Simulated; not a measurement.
**Single-point calculation of LiGeN**

System: LiGeN (P4/mmm, 3 atoms in the cell).
Method: DFT, PBE, paw_fr, spin-orbit coupling.

The structure was made by a generator, so it may or may not be a known phase. Figures and captions count atoms from 1; the log counts them from 0 in places.

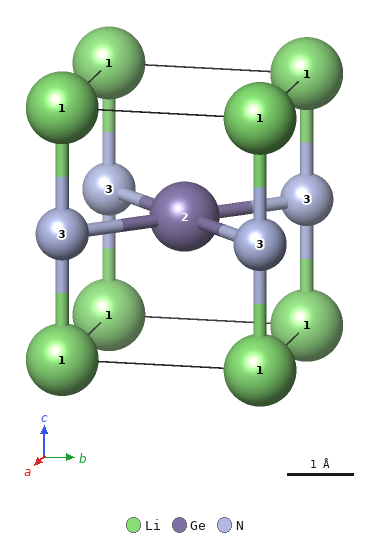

The structure (ball-and-stick view of the cell of the calculation, seen slightly off an axis; atoms are numbered from 1 in the order of the input). Near neighbours in the crystal (not all of them lie inside the picture): Li has 2 N at 1.96 Å; Ge has 4 N at 2.18 Å; N has 4 Ge at 2.18 Å and 2 Li at 1.96 Å.

## Input
```yaml
crystal:
  lattice:
    - [3.0862042388, 0.0, 0.0]
    - [0.0, 3.0862042388, 0.0]
    - [0.0, 0.0, 3.9252781127]
  atoms:
    - { symbol: Li, position: [0.0, 0.0, 0.0] }
    - { symbol: Ge, position: [0.5, 0.5, 0.5] }
    - { symbol: "N", position: [0.0, 0.0, 0.5] }
basis:
  ecutwfc: 420
kpoints:
  mp_grid: { grid: [20, 20, 15] }
hamiltonian:
  xc: pbe
  pseudopotentials: { kind: paw_fr }
scf:
  occupations: { method: gaussian, width: 0.1 }
output:
  forces: true
  eigenvalues: true
  stress: true
magnetization:
  noncollinear: true
  spin_orbit: true
```

Machine: 1 thread of Arm Neoverse V1, 24 GiB of memory available, shared host.

Launch command:
```bash
dft run input.yaml --threads 1 --pin off --max-ram 2560MiB --backend cpu --events-out ev --progress --plain --runs-dir out
```

## Output
```
Engine: dft, aarch64-unknown-linux-gnu
Pseudopotentials: kind: paw_fr
Pseudopotential: Li, paw_fr, valence charge 3, recommended cutoff 420 eV (normal), Li.paw#standard-fr
Pseudopotential: Ge, paw_fr, valence charge 14, recommended cutoff 420 eV (normal), Ge.paw#standard-fr
Pseudopotential: N, paw_fr, valence charge 5, recommended cutoff 420 eV (normal), N.paw#standard-fr
Functional definition: PBE
  parameter kappa = 0.804
  parameter beta = 0.06672455060314922
  exchange = pbe_x(kappa = kappa, mu = beta*pi^2/3)
  correlation = pbe_c(beta = beta)
non-collinear run that drives no moment, with spin-orbit: no starting moment large enough to seed its density (crystal.atoms[].spin), no starting occupations that ask for one, no magnetisation constraint and no magnetic field, so the semilocal B_xc is pinned to zero
Crystal: 3 atoms, lattice volume = 37.387 Å³
Basis set: ecut = 420 eV, 725 PW (Γ), exchange–correlation on 48×48×54 points (8 copies of the dense FFT grid, shifted against one another)
Bands: 30, of which v1, the nominal top of the filled ones, is band 22 counted from 1 (21 counted from 0)
Symmetry: 16 space group operations + 16 with time reversal
Magnetic group: BNS 123.340 (UNI 1000), of the structure as read, at distance tolerance 3.3e-5 Å
k-points: 528 of 6000
Projection manifold: j_resolved (fully-relativistic pseudo-atomic orbitals)
Non-local potential: Li, projectors of the file, l = 0: 3, l = 1: 4, l = 2: 2
Non-local potential: Ge, projectors of the file, l = 0: 2, l = 1: 4, l = 2: 6, l = 3: 2
Non-local potential: N, projectors of the file, l = 0: 2, l = 1: 4, l = 2: 2
PAW form: soft (Blöchl's): semilocal exchange-correlation on the pseudo side does not see the compensation charge
PAW one-centre angular grid: Li, 110 points (default); XC on 64 Gauss nodes
PAW one-centre angular grid: Ge, 590 points (default); XC on 64 Gauss nodes
PAW one-centre angular grid: N, 110 points (default); XC on 64 Gauss nodes
Initial density: superposition of atomic densities (chi_scale 0.1, normalization cell, long waves kept (reshape's long-wave potential 0.02 eV rms))
Initial wavefunctions: pseudopotential atomic-orbital guess
Functional: x = pbe(κ = 0.804, μ = 0.2195149727645171), c = pbe(β = 0.06672455060314922)
SCF iter   1: F=—  HF=-4883.555747 eV  |F-HF|=—  |Δ(HF+E_count)|=         —  Δρ=5.70e-2  dr2=1.08e0  dr2_m=0.00e0 (ungated)  ethr=3.10e-3  |M|=0.00e0 ∫|m|=0.00e0 μB  |m|>n=0.0e0 m-floor=0.0e0 τ_xc=0.0e0  β_m=0.30  ⟨swp⟩=7.0  Hψ=39713  notcnv=0  defer=112
preconditioner: auto → none  [metal: Δε(μ)=0.001 eV  Ē_g=20.574 eV  σ=0.100 eV  W_gap=0.00  n_scr=6 (ndim 8)  ℏωp=27.2 eV  f_vac=0.000  D(μ)=1.22/eV (n_scr^D=6)  sad-step TF]
SCF iter   2: F=—  HF=-4883.354456 eV  |F-HF|=—  |Δ(HF+E_count)|=   2.01e-1  Δρ=3.75e-2  dr2=4.08e-1  dr2_m=0.00e0 (ungated)  ethr=3.10e-3  |M|=0.00e0 ∫|m|=0.00e0 μB  |m|>n=0.0e0 m-floor=0.0e0 τ_xc=0.0e0  β_m=0.51  ⟨swp⟩=1.9  Hψ=11014  notcnv=0  defer=1218
SCF iter   3: F=—  HF=-4883.245053 eV  |F-HF|=—  |Δ(HF+E_count)|=   1.09e-1  Δρ=1.19e-2  dr2=7.70e-2  dr2_m=0.00e0 (ungated)  ethr=1.86e-3  |M|=0.00e0 ∫|m|=0.00e0 μB  |m|>n=0.0e0 m-floor=0.0e0 τ_xc=0.0e0  β_m=0.50  ⟨swp⟩=2.6  Hψ=10778  notcnv=0  defer=1354
SCF iter   4: F=—  HF=-4883.232329 eV  |F-HF|=—  |Δ(HF+E_count)|=   1.27e-2  Δρ=3.36e-3  dr2=2.53e-3  dr2_m=0.00e0 (ungated)  ethr=3.50e-4  |M|=0.00e0 ∫|m|=0.00e0 μB  |m|>n=0.0e0 m-floor=0.0e0 τ_xc=0.0e0  β_m=0.63  ⟨swp⟩=1.9  Hψ=11430  notcnv=0  defer=1454
SCF iter   5: F=—  HF=-4883.232974 eV  |F-HF|=—  |Δ(HF+E_count)|=   6.45e-4  Δρ=6.61e-4  dr2=1.42e-4  dr2_m=0.00e0 (ungated)  ethr=1.15e-5  |M|=0.00e0 ∫|m|=0.00e0 μB  |m|>n=0.0e0 m-floor=0.0e0 τ_xc=0.0e0  β_m=0.59  ⟨swp⟩=2.1  Hψ=9853  notcnv=0  defer=1450
SCF iter   6: F=—  HF=-4883.232950 eV  |F-HF|=—  |Δ(HF+E_count)|=   2.41e-5  Δρ=1.94e-4  dr2=1.10e-5  dr2_m=0.00e0 (ungated)  ethr=6.44e-7  |M|=0.00e0 ∫|m|=0.00e0 μB  |m|>n=0.0e0 m-floor=0.0e0 τ_xc=0.0e0  β_m=0.62  ⟨swp⟩=2.0  Hψ=12422  notcnv=0  defer=1450
SCF iter   7: F=—  HF=-4883.232954 eV  |F-HF|=—  |Δ(HF+E_count)|=   3.76e-6  Δρ=4.68e-5  dr2=6.95e-7  dr2_m=0.00e0 (ungated)  ethr=4.98e-8  |M|=0.00e0 ∫|m|=0.00e0 μB  |m|>n=0.0e0 m-floor=0.0e0 τ_xc=0.0e0  β_m=0.72  ⟨swp⟩=2.8  Hψ=12730  notcnv=0  defer=1450
SCF iter   8: F=-4883.232954 eV  HF=-4883.232954 eV  |F-HF|=5.01e-9  |Δ(HF+E_count)|=   1.39e-7  Δρ=5.19e-6  dr2=7.39e-9  dr2_m=0.00e0 (ungated)  ethr=4.55e-10  |M|=0.00e0 ∫|m|=0.00e0 μB  |m|>n=0.0e0 m-floor=0.0e0 τ_xc=0.0e0  ⟨swp⟩=9.0  Hψ=35706  notcnv=0
SCF 1 converged in 8 iterations: F = -4883.232954 eV  dr2 = 7.39e-9
  greatest PAW one-centre occupation: 1.000 electrons in one spin orbital (limit 2), on the Li atom at site 0 (counted from 0), in its partial waves of l = 0
```

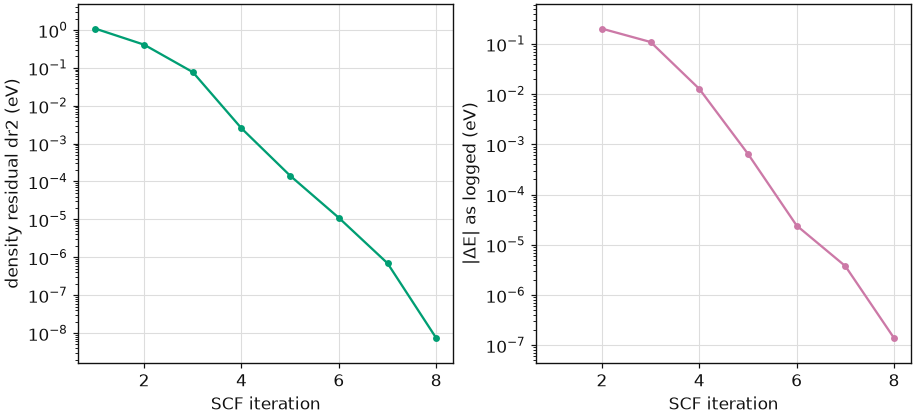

Convergence of the self-consistent field: density residual dr2 and size of the energy change against the SCF iteration. The residual falls at every step.

```
SCF converged after 8 iterations
Magnetization: |M| = 0.0000 μB,  M = (+0.0000, +0.0000, +0.0000) μB
Absolute magnetization: 0.0000 μB (∫|m|)
  site 0: m = (+0.0000, +0.0000, +0.0000) μB, |m| = 0.0000 μB  (R = 0.81 Å)
  site 1: m = (+0.0000, +0.0000, +0.0000) μB, |m| = 0.0000 μB  (R = 0.90 Å)
  site 2: m = (+0.0000, +0.0000, +0.0000) μB, |m| = 0.0000 μB  (R = 0.81 Å)
Free energy (F): -4883.232954 eV
Harris-Foulkes:  -4883.232954 eV  (|F-HF|=5.01e-9)
Internal energy: -4883.226578 eV  (E = F + TS)
E sigma→0 (E₀):  -4883.229766 eV
Entropy (-TS):   -0.006376 eV (-2.125 meV/atom)
Fermi energy:    8.288384 eV
--- Per-component energies (eV) ---
  E_band       = -222.373514
  E_kinetic    = 261.330792
  E_local      = -2785.957295  (includes V_loc(G=0)·N_el)
  E_nonlocal   = 430.386402
  E_hartree    = 1183.702935
  E_xc         = -146.184904
  E_vxc        = -154.541120  (∫ρ·V_xc dr)
  E_paw        = -2166.283521  (= ΣΔE_a)
  E_vpaw       = -340.997180  (= ΣTr[D̂ρ^β])
  E_aug_tail   = 0.000379  (compensation charges beyond the density's cutoff)
  E_ewald      = -1660.221367
  E_smearing   = -0.006376  (= −TS)
  E_closure    = 0.000000  (closes the sum)
  Σ components = -4883.232954   (vs F -4883.232954, Δ=0.00e0)
--- Forces (eV/Å), atoms counted from 1 ---
  atom   1  Li     0.00000000    -0.00000000     0.00000000
  atom   2  Ge     0.00000000     0.00000000     0.00000000
  atom   3  N      0.00000000     0.00000000     0.00000000
  max |Σ_I F_I| component: 1.28e-30 eV/Å
--- Stress (GPa, compression-positive) ---
       -0.137656       0.000000       0.000000
        0.000000      -0.137656       0.000000
        0.000000       0.000000      -0.005440
  P = ⅓ Tr σ = -0.0936 GPa (-0.936 kbar)
--- Band table (eV; the first three rows and the last of 528) ---
  k-point 0: bands = ["-37.2872", "-37.2872", "-16.9228", "-16.9228", "-16.9103", "-16.9103", "-16.3517", "-16.3517", "-16.3387", "-16.3387", "-16.3047", "-16.3047", "-8.0471", "-8.0471", "3.4317", "3.4317", "3.6088", "3.6088", "4.8271", "4.8271", "4.8858", "4.8858", "11.5445", "11.5445", "12.2668", "12.2668", "15.0715", "15.0715", "16.9852", "16.9852"]
  k-point 1: bands = ["-37.2872", "-37.2872", "-16.9228", "-16.9228", "-16.9103", "-16.9103", "-16.3517", "-16.3517", "-16.3386", "-16.3386", "-16.3047", "-16.3047", "-8.0459", "-8.0459", "3.2313", "3.2313", "3.8072", "3.8072", "4.8327", "4.8327", "4.8914", "4.8914", "11.1523", "11.1523", "12.7626", "12.7626", "15.1016", "15.1016", "16.9916", "16.9916"]
  k-point 2: bands = ["-37.2871", "-37.2871", "-16.9228", "-16.9228", "-16.9101", "-16.9101", "-16.3517", "-16.3517", "-16.3383", "-16.3383", "-16.3048", "-16.3048", "-8.0424", "-8.0424", "2.9785", "2.9785", "4.0510", "4.0510", "4.8493", "4.8493", "4.9080", "4.9080", "10.6441", "10.6441", "13.5792", "13.5792", "15.1912", "15.1912", "17.0114", "17.0114"]
  k-point 527: bands = ["-37.2745", "-37.2745", "-16.9370", "-16.9370", "-16.8945", "-16.8945", "-16.3745", "-16.3745", "-16.3034", "-16.3034", "-16.3031", "-16.3031", "-5.2613", "-5.2613", "1.5951", "1.5951", "1.6594", "1.6594", "2.7237", "2.7237", "6.1030", "6.1030", "8.5307", "8.5307", "10.8286", "10.8286", "10.8335", "10.8335", "17.1335", "17.1335"]
```

## Key numbers

```json
{"quantity": "outcome", "value": "converged"}
{"quantity": "space group (tolerance 0.01 Å)", "value": "P4/mmm (123)"}
{"quantity": "electrons treated", "value": "22"}
{"quantity": "free energy", "value": "−4883.2330 eV"}
{"quantity": "Fermi energy", "value": "8.288 eV"}
{"quantity": "gap on the k-point mesh", "value": "none (metallic)"}
{"quantity": "net moment of the cell", "value": "0.00 μB"}
{"quantity": "integrated absolute moment", "value": "0.00 μB"}
{"quantity": "pressure", "value": "−0.09 GPa"}
{"quantity": "largest force (length of the vector)", "value": "under 0.001 eV/Å"}
{"quantity": "wall time", "value": "93 s"}
{"quantity": "peak memory", "value": "1.1 GiB"}
```

## Remarks

Settings chosen away from the usual ones: hamiltonian.pseudopotentials set to {"kind": "paw_fr"}; magnetization set to {"noncollinear": true, "spin_orbit": true}; kpoints.mp_grid.grid set to [20, 20, 15] (from [16, 16, 12]).
